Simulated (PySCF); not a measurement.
Run report: C3OS, geometry relaxation

The run: geometry relaxation of C3OS, SMILES O=C=C=C=S. Method and program: LDA/6-311G** tight geometry optimisation and Hessian, gas phase (PySCF 2.14.0).

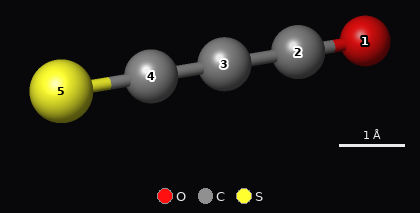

Figure 1. The starting structure (ball-and-stick view, seen at a tilt; atoms are numbered from 1 in the order of the input).

**The input**
```
{"job": {"xc": "LDA", "basis": "6-311G**", "grid": 2, "temperatures": [298.15, 300], "j": false, "kind": "geom"}, "charge": 0, "multiplicity": 1}
O     -2.475461     0.013547    -0.408472
C     -1.328319     0.008297    -0.241135
C     -0.068760     0.002618    -0.057532
C      1.185742    -0.003069     0.125012
S      2.721286    -0.009982     0.348315
```

The first line tells a small driver script what to run in PySCF; the rest is the geometry in Å.

Launch command:
```bash
OMP_NUM_THREADS=1 python <driver script> task.json out
```

**The program's output**
```
step   0  E = -15913.9952606 eV  max force = 0.68748
step   1  E = -15913.9996786 eV  max force = 0.02727
step   2  E = -15913.9996916 eV  max force = 0.00177
step   3  E = -15913.9996916 eV  max force = 0.00023
step   4  E = -15913.9996916 eV  max force = 0.00023
step   5  E = -15913.9996916 eV  max force = 0.00001
harmonic wavenumbers (cm-1): 98.4 98.8 435.3 435.4 558.8 559.2 607.1 1299.9 2009.5 2358.1
```

**Trajectory as extended XYZ (Å, eV, eV/Å), 6 frames, from step=0 to step=5**
```
5
Properties=species:S:1:pos:R:3:forces:R:3 step=0 energy=-15913.99526
O    -2.4755    0.0135   -0.4085   -0.6875   0.0029  -0.0999
C    -1.3283    0.0083   -0.2411    0.3639  -0.0013   0.0525
C    -0.0688    0.0026   -0.0575    0.0018  -0.0002   0.0006
C     1.1857   -0.0031    0.1250    0.0217   0.0000   0.0030
S     2.7213   -0.0100    0.3483    0.3000  -0.0014   0.0438
5
Properties=species:S:1:pos:R:3:forces:R:3 step=1 energy=-15913.99968
O    -2.4854    0.0135   -0.4098    0.0019   0.0001   0.0001
C    -1.3316    0.0084   -0.2417   -0.0273  -0.0001  -0.0036
C    -0.0685    0.0026   -0.0576   -0.0052   0.0003  -0.0011
C     1.1897   -0.0030    0.1255    0.0142  -0.0003   0.0023
S     2.7304   -0.0101    0.3498    0.0163   0.0000   0.0023
5
Properties=species:S:1:pos:R:3:forces:R:3 step=2 energy=-15913.99969
O    -2.4858    0.0136   -0.4099    0.0009  -0.0001   0.0003
C    -1.3320    0.0083   -0.2417   -0.0018   0.0002  -0.0005
C    -0.0686    0.0026   -0.0576   -0.0002  -0.0002   0.0002
C     1.1899   -0.0031    0.1256    0.0008   0.0002  -0.0001
S     2.7310   -0.0100    0.3498    0.0003  -0.0001   0.0002
5
Properties=species:S:1:pos:R:3:forces:R:3 step=3 energy=-15913.99969
O    -2.4858    0.0135   -0.4098    0.0000   0.0001  -0.0001
C    -1.3320    0.0084   -0.2418    0.0000  -0.0002   0.0002
C    -0.0686    0.0026   -0.0577    0.0001   0.0002  -0.0002
C     1.1900   -0.0030    0.1255   -0.0001  -0.0002   0.0002
S     2.7310   -0.0101    0.3499    0.0000   0.0001  -0.0001
5
Properties=species:S:1:pos:R:3:forces:R:3 step=4 energy=-15913.99969
O    -2.4858    0.0135   -0.4098    0.0000   0.0001  -0.0001
C    -1.3320    0.0084   -0.2418    0.0000  -0.0002   0.0002
C    -0.0686    0.0026   -0.0577    0.0001   0.0002  -0.0002
C     1.1900   -0.0030    0.1255   -0.0001  -0.0002   0.0002
S     2.7310   -0.0101    0.3499    0.0000   0.0001  -0.0001
5
Properties=species:S:1:pos:R:3:forces:R:3 step=5 energy=-15913.99969
O    -2.4858    0.0135   -0.4098    0.0000   0.0000   0.0000
C    -1.3320    0.0083   -0.2417    0.0000   0.0000   0.0000
C    -0.0686    0.0027   -0.0577    0.0000   0.0000   0.0000
C     1.1900   -0.0031    0.1256    0.0000   0.0000   0.0000
S     2.7310   -0.0101    0.3499    0.0000   0.0000   0.0000
```

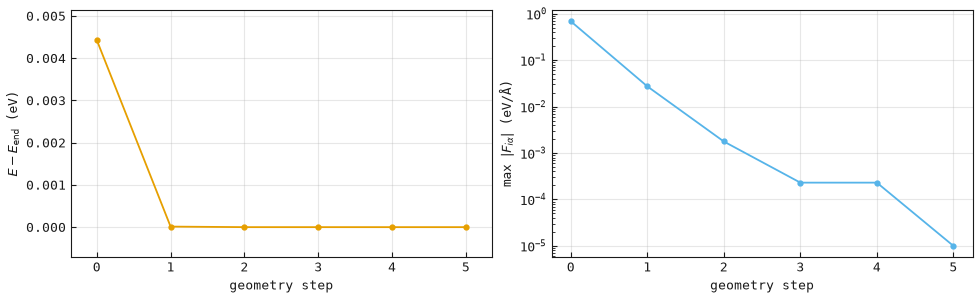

Figure 2. Progress of the relaxation, step by step (steps are counted from 0). Over 5 geometry steps the energy falls by 0.004 eV. Largest force component: 0.69 eV/Å at the start, under 0.0001 eV/Å at the end. The atom that moves furthest after the best rigid fit is O1 (0.010 Å). By element the largest moves are O 0.010 Å, S 0.010 Å, C 0.004 Å. Among the contacts that change: O1–C2 1.159 → 1.166 Å, C4–S5 1.552 → 1.557 Å, C3–C4 1.268 → 1.272 Å. (Atoms are counted from 1 in the order of the input.)

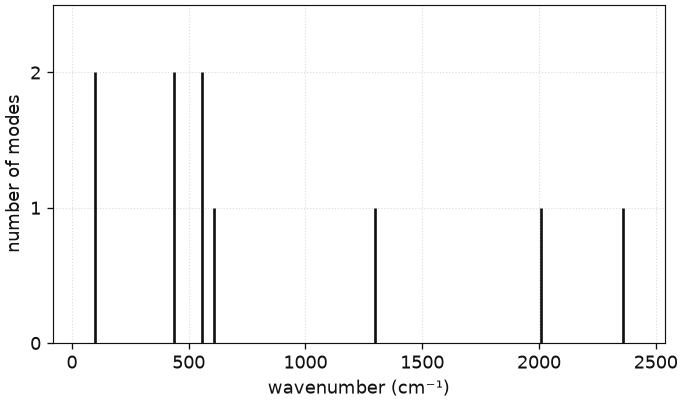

Figure 3. Harmonic vibrational wavenumbers from the force constants; neighbouring modes closer than 10 cm⁻¹ are counted in one stick. 10 modes from 98 to 2358 cm⁻¹, none imaginary.

**Summary**

```json
{"quantity": "outcome", "value": "converged"}
{"quantity": "wavenumbers, lowest and highest", "value": "98 and 2358 cm⁻¹"}
{"quantity": "hardware", "value": "1 CPU thread, shared host"}
{"quantity": "wall time", "value": "1.7 min"}
{"quantity": "peak memory", "value": "0.44 GiB"}
```

Hardware used: one thread of Intel Xeon Platinum 8581C. The machine was shared with other jobs.
